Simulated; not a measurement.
# What ScAlB4 (built on the sites of a database entry of ScB2) distorts into

Which phase does ScAlB4 (built on the sites of a database entry of ScB2) fall into along its unstable mode, and how much energy does it gain?

Program: an electronic-structure code. Level of theory: DFT LDA, scalar-relativistic, plane waves, PAW. Results are calculated unless marked as measured.

The structure was built from a prototype and need not be the compound's stable phase.

### Step 1. Set-up

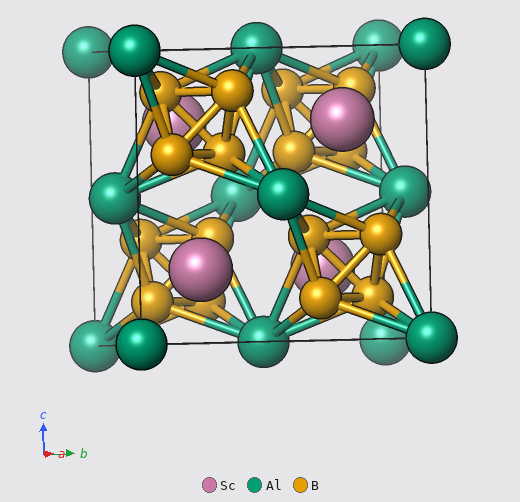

The cell as given, slightly off an axis (scandium pink, aluminium teal, boron orange). This picture shows the conventional cell, with its axes. Bonds to atoms that aren't drawn are left out. Some periodic images of atoms are drawn too.

### Step 2. The dispersion

The cell comes from relaxations at this level that are not shown. Stability and thermal properties need the whole zone. Linear response on a 4×4×4 q mesh gives force constants as far as a supercell of that size would.

File input.yaml:

```yaml
crystal:
  lattice:
    - [0.0, 2.9945439792, 2.9945439792]
    - [2.9945439792, 0.0, 2.9945439792]
    - [2.9945439792, 2.9945439792, 0.0]
  atoms:
    - { symbol: Sc, position: [0.25, 0.25, 0.25] }
    - { symbol: Al, position: [0.0, 0.0, 0.0] }
    - { symbol: B, position: [0.6435638331, 0.6435638331, 0.6435638331] }
    - { symbol: B, position: [0.0693085008, 0.6435638331, 0.6435638331] }
    - { symbol: B, position: [0.6435638331, 0.0693085008, 0.6435638331] }
    - { symbol: B, position: [0.6435638331, 0.6435638331, 0.0693085008] }
kpoints:
  mp_grid: { grid: [12, 12, 12] }
hamiltonian:
  xc: lda
scf:
  occupations: { method: methfessel_paxton, width: 0.2 }
output:
  eigenvalues: true
phonons:
  method: dfpt
  qmesh: [4, 4, 4]
  temperatures: { t_max: 1000, t_step: 50 }
  qpath:
    path:
      - [[0.0, 0.0, 0.0], [-0.5, -0.5, 0.0], [-0.375, -0.375, 0.25]]
      - [[-0.375, 0.0, 0.375], [0.0, 0.0, 0.0], [0.0, 0.0, 0.5], [-0.5, -0.25, 0.25], [-0.5, -0.5, 0.0]]
    npoints: 10
```

On the command line:

```bash
dft run input.yaml --threads 8 --pin off --max-ram 14336MiB --backend cpu --events-out ev --progress --plain --runs-dir out
```

Numbers of over 12 decimals in the logs are rounded to 6 here.

What it wrote:

```text
Warning: phonons: the dynamical matrix that this run interpolates holds no multipole term above the dipole-dipole one, and a site of this crystal is no centre of inversion, so its interpolated transverse optical and acoustic branches and sound speeds can stay off near Gamma, and the density of states and the thermodynamics with them. What a run solves at a wave vector of phonons.qpoints, Gamma apart, where the deck admits one, is free of this, and under fd what a larger phonons.supercell samples
Engine: dft, aarch64-unknown-linux-gnu
Pseudopotentials: kind: paw
Pseudopotential: Sc, paw, valence charge 11, recommended cutoff 420 eV (normal), Sc.paw
Pseudopotential: Al, paw, valence charge 3, recommended cutoff 420 eV (normal), Al.paw
Pseudopotential: B, paw, valence charge 3, recommended cutoff 420 eV (normal), B.paw
Functional definition: SPW92
  exchange = slater_x
  correlation = pw_c
Crystal: 6 atoms, lattice volume = 53.706 Å³
Basis set: ecut = 420 eV, 1067 PW (Γ), exchange–correlation on 60×60×60 points (8 copies of the dense FFT grid, shifted against one another)
Bands: 19, of which v1, the nominal top of the filled ones, is band 13 counted from 1 (12 counted from 0)
Symmetry: 24 space group operations
k-points: 72 of 1728 (time reversal used)
Non-local potential: Sc, projectors of the file, l = 0: 3, l = 1: 2, l = 2: 3, l = 3: 1
Non-local potential: Al, projectors of the file, l = 0: 2, l = 1: 2, l = 2: 1
Non-local potential: B, projectors of the file, l = 0: 2, l = 1: 2, l = 2: 1
PAW form: soft (Blöchl's): semilocal exchange-correlation on the pseudo side does not see the compensation charge
PAW frozen core: Sc, regenerated for the run's functional, and the local potential with it (the file was generated under x = pbe(κ = 0.804, μ = 0.219515), c = pbe(β = 0.066725))
PAW frozen core: Al, regenerated for the run's functional, and the local potential with it (the file was generated under x = pbe(κ = 0.804, μ = 0.219515), c = pbe(β = 0.066725))
PAW frozen core: B, regenerated for the run's functional, and the local potential with it (the file was generated under x = pbe(κ = 0.804, μ = 0.219515), c = pbe(β = 0.066725))
PAW one-centre angular grid: Sc, 590 points (default); XC on 64 Gauss nodes
PAW one-centre angular grid: Al, 110 points (default); XC on 64 Gauss nodes
PAW one-centre angular grid: B, 110 points (default); XC on 64 Gauss nodes
Initial density: superposition of atomic densities (neutral atoms: chi_scale 0, normalization atom), corrected by the library's trained network
Initial wavefunctions: pseudopotential atomic-orbital guess
Functional: x = slater, c = lda
SCF iter   1: F=—  HF=-3198.717395 eV  |F-HF|=—  |Δ(HF+E_count)|=         —  Δρ=9.08e-3  dr2=7.59e-2  ethr=1.77e-3  ⟨swp⟩=5.3  Hψ=6925  notcnv=0
preconditioner: auto → Kerker (q_TF=auto, 2.418 Å⁻¹)  [metal: Δε(μ)=0.031 eV  Ē_g=8.705 eV  σ=0.200 eV  W_gap=0.13  n_scr=14 (ndim 8)  ℏωp=21.5 eV  f_vac=0.000  D(μ)=1.78/eV (n_scr^D=14)]
SCF iter   2: F=—  HF=-3198.699818 eV  |F-HF|=—  |Δ(HF+E_count)|=   1.76e-2  S|Δr|=    0.00e0  Δρ=4.78e-3  dr2=1.97e-2  ethr=2.92e-4  ⟨swp⟩=1.0  Hψ=1944  notcnv=0
SCF iter   3: F=—  HF=-3198.693105 eV  |F-HF|=—  |Δ(HF+E_count)|=   6.71e-3  S|Δr|=    0.00e0  Δρ=1.32e-3  dr2=1.74e-3  ethr=7.57e-5  ⟨swp⟩=2.5  Hψ=1846  notcnv=0
SCF iter   4: F=—  HF=-3198.692485 eV  |F-HF|=—  |Δ(HF+E_count)|=   6.20e-4  S|Δr|=    0.00e0  Δρ=3.40e-4  dr2=4.38e-5  ethr=6.71e-6  ⟨swp⟩=2.0  Hψ=1779  notcnv=0
SCF iter   5: F=—  HF=-3198.692477 eV  |F-HF|=—  |Δ(HF+E_count)|=   8.13e-6  S|Δr|=    0.00e0  Δρ=3.90e-5  dr2=4.32e-7  ethr=1.68e-7  ⟨swp⟩=2.3  Hψ=1895  notcnv=0
SCF iter   6: F=—  HF=-3198.692476 eV  |F-HF|=—  |Δ(HF+E_count)|=   6.79e-7  S|Δr|=    0.00e0  Δρ=3.62e-6  dr2=4.74e-9  ethr=1.66e-9  ⟨swp⟩=1.3  Hψ=1471  notcnv=0
SCF iter   7: F=—  HF=-3198.692476 eV  |F-HF|=—  |Δ(HF+E_count)|=  9.48e-10  S|Δr|=    0.00e0  Δρ=8.01e-7  dr2=4.09e-10  ethr=1.82e-11  ⟨swp⟩=2.1  Hψ=1848  notcnv=0
SCF iter   8: F=—  HF=-3198.692476 eV  |F-HF|=—  |Δ(HF+E_count)|=  7.96e-11  S|Δr|=    0.00e0  Δρ=1.30e-7  dr2=1.11e-11  ethr=1.57e-12  ⟨swp⟩=3.0  Hψ=2347  notcnv=0
SCF iter   9: F=-3198.692476 eV  HF=-3198.692476 eV  |F-HF|=4.55e-13  |Δ(HF+E_count)|=  2.73e-12  S|Δr|=    0.00e0  Δρ=1.69e-8  dr2=1.73e-13  ethr=1.00e-12  ⟨swp⟩=8.6  Hψ=5893  notcnv=0
SCF 1 converged in 9 iterations: F = -3198.692476 eV  dr2 = 1.73e-13
  greatest PAW one-centre occupation: 0.998 electrons in one spin orbital (limit 2), on the Sc atom at site 0 (counted from 0), in its partial waves of l = 0
Initial density: read from a saved state, or passed on in memory by an earlier SCF of this step, an earlier step, the calling program or the single point that the run made first
iter 1 solved again at ethr=9.25e-9 eV; its pass at ethr=3.10e-3 eV (dr2=2.40e-6 eV) is discarded
SCF iter   1: F=—  HF=-3198.692476 eV  |F-HF|=—  |Δ(HF+E_count)|=         —  Δρ=1.01e-7  dr2=7.60e-12  ethr=9.25e-9  ⟨swp⟩=3.0  Hψ=10249  notcnv=0
eigensolver tolerance schedule: the retry pair's looser diagonalisation over-reported the residual by 316439.77 of it (diagonalisation noise at 16.79 of the residual, at the tolerance the schedule requests for it); recorded, not acted on — ethr = c·dr2/N_el stays at c = 1.0e-1
preconditioner: auto → Kerker (q_TF=auto, 2.418 Å⁻¹)  [metal: Δε(μ)=0.026 eV  Ē_g=8.731 eV  σ=0.200 eV  W_gap=0.11  n_scr=14 (ndim 8)  ℏωp=21.5 eV  f_vac=0.000  D(μ)=1.80/eV (n_scr^D=14)]
SCF iter   2: F=-3198.692476 eV  HF=-3198.692476 eV  |F-HF|=9.09e-13  |Δ(HF+E_count)|=   7.41e-8  S|Δr|=    0.00e0  Δρ=3.77e-8  dr2=1.20e-12  ethr=1.00e-12  ⟨swp⟩=6.4  Hψ=5329  notcnv=0
SCF 2 converged in 2 iterations: F = -3198.692476 eV  dr2 = 1.20e-12
phonons: the bands overlap, so this run is a metal and interpolates without the dipole-dipole term. If the crystal is really an insulator or semiconductor, its LO-TO splitting is missing
NSCF: frozen V_eff on 72 k-points
NSCF: frozen V_eff on 476 k-points
DFPT response loops at q = (0, 0, 0) (fractional): preconditioner auto → Kerker (q_TF=auto, 2.418 Å⁻¹) (partly filled bands, converged f_vac=0.000); β = 1.00, the filter's whole step (`scf.mixing.beta` (0.50) is not read by the response loops under this deck's `scf.mixing.preconditioner`; to damp them name `kerker` or `kerker_dos`, under which they read `scf.mixing.beta`, and type it under 1.00, their step now; both keys bind the ground state too); Broyden in place of MSR1
NSCF: frozen V_eff on 3456 k-points
DFPT response loops at q = (0, 0, 0.25) (fractional): mixed as the last ones told, above
NSCF: frozen V_eff on 1736 k-points
DFPT response loops at q = (0, 0, -0.5) (fractional): mixed as the last ones told, above
NSCF: frozen V_eff on 3456 k-points
DFPT response loops at q = (0, 0.25, 0.25) (fractional): mixed as the last ones told, above
NSCF: frozen V_eff on 3456 k-points
DFPT response loops at q = (0, 0.25, -0.5) (fractional): mixed as the last ones told, above
NSCF: frozen V_eff on 3456 k-points
DFPT response loops at q = (0, 0.25, -0.25) (fractional): mixed as the last ones told, above
NSCF: frozen V_eff on 1736 k-points
DFPT response loops at q = (0, -0.5, -0.5) (fractional): mixed as the last ones told, above
NSCF: frozen V_eff on 3456 k-points
DFPT response loops at q = (0.25, -0.5, -0.25) (fractional): mixed as the last ones told, above
SCF converged after 9 iterations
Stability not checked: this state was not tested for a lower state beside it, because cold or Methfessel-Paxton smearing, or corrected tetrahedra, fill the levels in a way that the test cannot read (fill_not_monotonic; see scf.lower_state_search)
Free energy (F): -3198.692476 eV
Harris-Foulkes:  -3198.692476 eV  (|F-HF|=4.55e-13)
Internal energy: -3198.694929 eV  (E = F + TS)
E sigma→0 (E₀):  -3198.693089 eV
Entropy (-TS):   0.002453 eV (0.409 meV/atom)
Fermi energy:    12.222301 eV
--- Per-component energies (eV) ---
  E_band       = -32.166734
  E_kinetic    = 489.713892
  E_local      = -841.804121  (includes V_loc(G=0)·N_el)
  E_nonlocal   = 144.654187
  E_hartree    = 313.296894
  E_xc         = -275.360476
  E_vxc        = -316.704308  (∫ρ·V_xc dr)
  E_paw        = -1644.009712  (= ΣΔE_a)
  E_vpaw       = -134.620151  (= ΣTr[D̂ρ^β])
  E_aug_tail   = -0.000009  (compensation charges beyond the density's cutoff)
  E_ewald      = -1385.729559
  E_core_change = 0.543976  (= ΣΔE_core)
  E_smearing   = 0.002453  (= −TS)
  E_closure    = 0.000000  (closes the sum)
  Σ components = -3198.692476   (vs F -3198.692476, Δ=0.00e0)
--- Band table (eV; the first three rows and the last of 72) ---
  k-point 0: bands = [... 9 lower, 9.2906, 9.2906, 9.4030, 9.4030, 9.4030, 12.4498, 16.8860, 16.8860, ... 2 higher]
  k-point 1: bands = [... 9 lower, 9.0881, 9.0881, 9.7415, 9.7966, 9.7966, 12.7713, 16.4473, 16.7726, ... 2 higher]
  k-point 2: bands = [... 9 lower, 9.0402, 9.0402, 10.3667, 10.3667, 10.4286, 13.6600, 15.6333, 16.4438, ... 2 higher]
  k-point 71: bands = [... 9 lower, 9.6759, 9.8450, 10.5492, 12.0897, 14.1696, 14.5700, 15.6027, 15.6264, ... 2 higher]
--- Phonons (Γ-DFPT): 3 representative perturbations + reference (Σ response iterations 9) ---
  ASR residual: 1.492e-5 → 0.000e0 eV/Å²; symmetrization residual: 9.686e-7 eV/Å²
  ASR residual per site (eV/Å²): 1.49e-5 4.76e-6 1.81e-6 1.81e-6 1.81e-6 1.81e-6
  Γ frequencies (cm⁻¹): 0.00 0.00 0.00 239.11 239.11 239.11 323.32 323.32 323.32 356.90 356.90 413.60 413.60 413.60 454.58 454.58 454.58 660.88
--- Phonons (arbitrary-q DFPT): 8 irreducible q on the 4×4×4 mesh ---
  q = [0.0000, 0.0000, 0.0000] (star 1, of the zone-centre solve; hermiticity 1.07e-7, symmetrization 4.79e-13): -0.00 -0.00 -0.00 239.11 239.11 239.11 323.32 323.32 323.32 356.90 356.90 413.60 413.60 413.60 454.58 454.58 454.58 660.88
  q = [0.0000, 0.0000, 0.2500] (star 8, 5 solved perturbations in 5472 linear systems a pass and spin channel, the states on 1728 of 1728 k-point pairs; hermiticity 8.24e-8, symmetrization 4.90e-14): 34.46 96.68 96.68 204.02 204.02 235.06 286.68 286.68 299.82 377.44 380.76 380.76 434.78 434.78 485.15 490.06 490.06 697.59
  q = [0.0000, 0.0000, -0.5000] (star 4, 5 solved perturbations in 2772 linear systems a pass and spin channel, the states on 868 of 1728 k-point pairs; hermiticity 8.56e-8, symmetrization 9.72e-14): -37.85 153.64 153.64 229.34 229.34 244.03 272.03 338.84 338.84 346.45 358.48 358.48 441.38 441.38 495.64 519.36 519.36 719.18
  q = [0.0000, 0.2500, 0.2500] (star 6, 8 solved perturbations in 6936 linear systems a pass and spin channel, the states on 1728 of 1728 k-point pairs; hermiticity 1.41e-7, symmetrization 1.66e-8): -140.32 -140.32 192.45 192.45 218.79 225.10 240.13 289.55 289.55 352.09 398.32 423.14 423.14 452.68 482.97 512.44 512.44 710.04
  q = [0.0000, 0.2500, -0.5000] (star 24, 11 solved perturbations in 15840 linear systems a pass and spin channel, the states on 1728 of 1728 k-point pairs; hermiticity 1.33e-7, symmetrization 1.02e-13): -233.15 -111.43 67.81 180.14 184.37 254.46 260.44 295.90 327.89 359.73 393.91 401.13 434.09 480.20 501.68 536.97 549.15 733.31
  q = [0.0000, 0.2500, -0.2500] (star 12, 10 solved perturbations in 10824 linear systems a pass and spin channel, the states on 1728 of 1728 k-point pairs; hermiticity 1.09e-7, symmetrization 1.83e-8): -203.22 -49.51 77.80 180.03 210.34 247.33 251.15 303.31 328.75 342.49 379.58 407.34 442.26 459.33 511.34 518.62 544.97 723.05
  q = [0.0000, -0.5000, -0.5000] (star 3, 6 solved perturbations in 2230 linear systems a pass and spin channel, the states on 868 of 1728 k-point pairs; hermiticity 1.69e-7, symmetrization 2.25e-14): -184.60 -184.60 -127.06 177.15 177.15 268.01 268.01 276.97 330.30 367.01 397.23 418.35 418.35 453.84 495.19 557.27 557.27 742.96
  q = [0.2500, -0.5000, -0.2500] (star 6, 6 solved perturbations in 4148 linear systems a pass and spin channel, the states on 1728 of 1728 k-point pairs; hermiticity 1.21e-7, symmetrization 7.48e-14): -322.12 -122.27 121.11 148.12 161.69 236.41 261.63 304.78 319.82 383.59 393.79 410.10 477.66 487.38 523.85 537.95 555.94 744.38
  sum rule: each row above includes the acoustic sum rule's correction from the zone centre's row sums; it moved no ω² by more than (0.30 cm⁻¹)²
  mesh force constants: q→R imaginary residual 1.29e-18; ASR residual 1.492e-5 → 0.000e0 eV/Å²; symmetrization residual 5.329e-15 eV/Å²
  interpolated dispersion: 62 rows × 18 modes
  density of states and harmonic sums: on the 20×20×20 q-mesh, interpolated from the force constants of a 4×4×4 supercell (no non-analytic term)
  largest difference from the sums on the solved wave vectors: F 1.64e-2 eV, S 2.06e-5 and C_V 8.01e-6 eV/K
  zero-point energy: 0.369394 eV/cell   skipped modes (ω ≤ 0): 457, of them read as no rigid motion or as one in doubt: 454 (1.799e0 modes/cell left out, lowest -322.12 cm⁻¹)   left out of the sums: 1.00e-1 of the cell's modes: C_V's classical limit lies that fraction below 3 k_B per atom; for a crystal, a wire or a layer, F and S can be off by more, and a phonons.interpolated_qmesh denser along its periods is the remedy for the sampling
```

Wall time 20 min (8 threads of Arm Neoverse N1, shared host); peak memory 4.7 GiB; 2.6 h of CPU time.

In the SCF lines HF is the Harris–Foulkes energy and dr2 the Hartree energy of the density residual, in eV; the loop may stop once dr2 is under the threshold and the program's other checks hold. Hψ counts applications of the Hamiltonian.

Numbers from this step:

```
volume per atom                                         : 8.951 Å³
gap on the k-mesh                                       : 0 eV
sum-rule residual before enforcement                    : 1.49e-5 eV/Å²
lowest frequency on the path                            : -322.1 cm⁻¹
point group                                             : -43m
highest frequency on the path or at a solved wavevector : 744.4 cm⁻¹
highest optical mode at the zone centre (no LO-TO term) : 660.9 cm⁻¹
lowest optical zone-centre mode                         : 239.1 cm⁻¹
lowest mode on the q mesh (acoustic modes at Γ apart)   : -322.1 cm⁻¹
```

Frequencies (cm⁻¹) solved at each irreducible wavevector; negative means imaginary. Frequencies by wavevector, by row:

| q in reciprocal lattice units | star | mode 1 | mode 2 | mode 3 | mode 4 | mode 16 | mode 17 | mode 18 |
| --- | --- | --- | --- | --- | --- | --- | --- | --- |
| 0 0 0 | 1 | 0 | 0 | 0 | 239.1 | 454.6 | 454.6 | 660.9 |
| 0 0 0.25 | 8 | 34.5 | 96.7 | 96.7 | 204 | 490.1 | 490.1 | 697.6 |
| 0 0 -0.5 | 4 | -37.9 | 153.6 | 153.6 | 229.3 | 519.4 | 519.4 | 719.2 |
| 0 0.25 0.25 | 6 | -140.3 | -140.3 | 192.4 | 192.4 | 512.4 | 512.4 | 710 |
| 0 0.25 -0.5 | 24 | -233.2 | -111.4 | 67.8 | 180.1 | 537 | 549.1 | 733.3 |
| 0 0.25 -0.25 | 12 | -203.2 | -49.5 | 77.8 | 180 | 518.6 | 545 | 723 |
| 0 -0.5 -0.5 | 3 | -184.6 | -184.6 | -127.1 | 177.2 | 557.3 | 557.3 | 743 |
| 0.25 -0.5 -0.25 | 6 | -322.1 | -122.3 | 121.1 | 148.1 | 538 | 555.9 | 744.4 |

Interpolated from a 4×4×4 q mesh. The phonon branches at the labelled points (cm⁻¹):

| point | branch 1 | branch 2 | branch 3 | branch 4 | branch 15 | branch 16 | branch 17 | branch 18 |
| --- | --- | --- | --- | --- | --- | --- | --- | --- |
| Γ | 0 | 0 | 0 | 239 | 455 | 455 | 455 | 661 |
| X | -185 | -185 | -127 | 177 | 495 | 557 | 557 | 743 |
| U | -283 | -141 | 41 | 175 | 511 | 543 | 560 | 742 |
| jump to K | -283 | -141 | 41 | 175 | 511 | 543 | 560 | 742 |
| Γ | 0 | 0 | 0 | 239 | 455 | 455 | 455 | 661 |
| L | -38 | 154 | 154 | 229 | 496 | 519 | 519 | 719 |
| W | -322 | -122 | 121 | 148 | 524 | 538 | 556 | 744 |
| X | -185 | -185 | -127 | 177 | 495 | 557 | 557 | 743 |

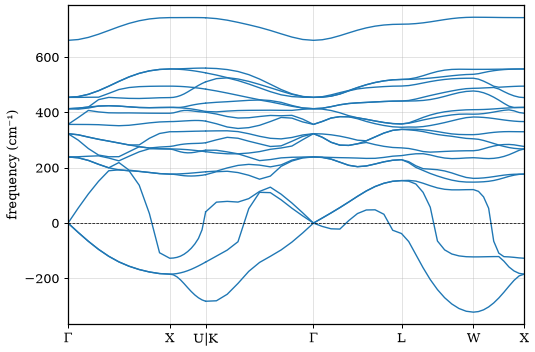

Phonon branches along the path.

Symmetry leaves 8 wavevectors to solve. The lowest mode among them, the acoustic zeros apart, lies at q = (0.25, -0.5, -0.25) and is imaginary, 322.1i cm⁻¹, so the energy falls along it.

### Step 3. The mode frozen in, largest atomic shift 0 Å

The mode followed lies at q = (0, -0.5, -0.5) with frequency 127.1i cm⁻¹, one of the unstable modes though not the softest. At small amplitude the distorted cell has space group no. 115 by a symmetry search on the positions. The undistorted cell that holds it gives the zero of energy on the same k mesh.

System of this step: ScAlB4 (built on the sites of a database entry of ScB2). The structure is cubic, space group F-43m (No. 216). Conventional cell: a = 5.989 Å, b = 5.989 Å, c = 5.989 Å, α = 90.00°, β = 90.00°, γ = 90.00°. Nearest to Sc lie 12 B at 2.52 Å and 4 Al at 2.59 Å. Nearest to Al lie 12 B at 2.46 Å and 4 Sc at 2.59 Å. B has 6 B at 1.80 to 2.43 Å and 3 Al at 2.46 Å and 3 Sc at 2.52 Å nearest. Farther neighbours are not listed.

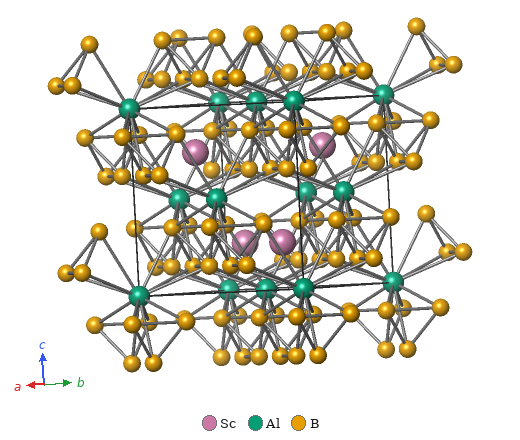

The cell of this step (scandium pink, aluminium teal, boron orange). Some periodic images of atoms are drawn too.

File input.yaml:

```yaml
crystal:
  lattice:
    - [0.0, -2.9945439792, -2.9945439792]
    - [0.0, 2.9945439792, -2.9945439792]
    - [5.9890879585, 0.0, 0.0]
  atoms:
    - { symbol: Sc, position: [0.0, 0.5, 0.75] }
    - { symbol: Sc, position: [0.5, 0.0, 0.25] }
    - { symbol: Al, position: [0.5, 0.5, 0.5] }
    - { symbol: Al, position: [0.0, 0.0, 0.0] }
    - { symbol: B, position: [0.2128723338, 0.5, 0.1435638331] }
    - { symbol: B, position: [0.7128723338, 0.0, 0.6435638331] }
    - { symbol: B, position: [0.7871276662, 0.5, 0.1435638331] }
    - { symbol: B, position: [0.2871276662, 0.0, 0.6435638331] }
    - { symbol: B, position: [0.5, 0.7871276662, 0.8564361669] }
    - { symbol: B, position: [0.0, 0.2871276662, 0.3564361669] }
    - { symbol: B, position: [0.5, 0.2128723338, 0.8564361669] }
    - { symbol: B, position: [0.0, 0.7128723338, 0.3564361669] }
kpoints:
  mp_grid: { grid: [8, 8, 6] }
hamiltonian:
  xc: lda
scf:
  occupations: { method: methfessel_paxton, width: 0.2 }
output:
  forces: true
  stress: true
  eigenvalues: true
```

What it wrote:

```text
[...]
Crystal: 12 atoms, lattice volume = 107.412 Å³
Basis set: ecut = 420 eV, 2101 PW (Γ)
Bands: 38, of which v1, the nominal top of the filled ones, is band 26 counted from 1 (25 counted from 0)
Symmetry: 16 space group operations
[...]
k-points: 60 of 384 (time reversal used)
[...]
k-point 0: bands = [... 22 lower, 9.4032, 9.4032, 11.4172, 12.2434, 12.4505, 13.8318, 13.8318, 14.7868, ... 8 higher]
  k-point 1: bands = [... 22 lower, 9.7291, 10.0377, 11.1644, 11.9029, 12.8624, 13.5454, 13.5454, 14.8102, ... 8 higher]
  k-point 2: bands = [... 22 lower, 10.5201, 10.6283, 10.7040, 11.3897, 12.6478, 12.6478, 13.9053, 14.9560, ... 8 higher]
  k-point 59: bands = [... 22 lower, 10.5482, 10.5482, 12.0879, 12.0879, 14.1672, 14.1672, 14.5696, 14.5696, ... 8 higher]
[key lines of the parts left out:]
SCF converged after 6 iterations
Free energy (F): -6397.388137 eV
Fermi energy:    12.247570 eV
P = ⅓ Tr σ = -0.0394 GPa (-0.394 kbar)
```

It took 5.2 s on 8 threads; peak memory 0.56 GiB.

This step gave:

```
pressure                         : -0.03939 GPa
energy from the undistorted cell : 0 meV/atom
```

The run ends at a pressure of -0.04 GPa, with forces up to 0.032 eV/Å.

(Continued in part 2 of 3.)

[Logs are printed without paths, hosts, clocks, repeated set-up lines and the standing remarks that a program may print on its own settings, such as how far it seeks lower states.]

[Hosts, paths, dates, database ids (printed as entryN), source tags and the programs' standing remarks are cut or masked in the printed files.]
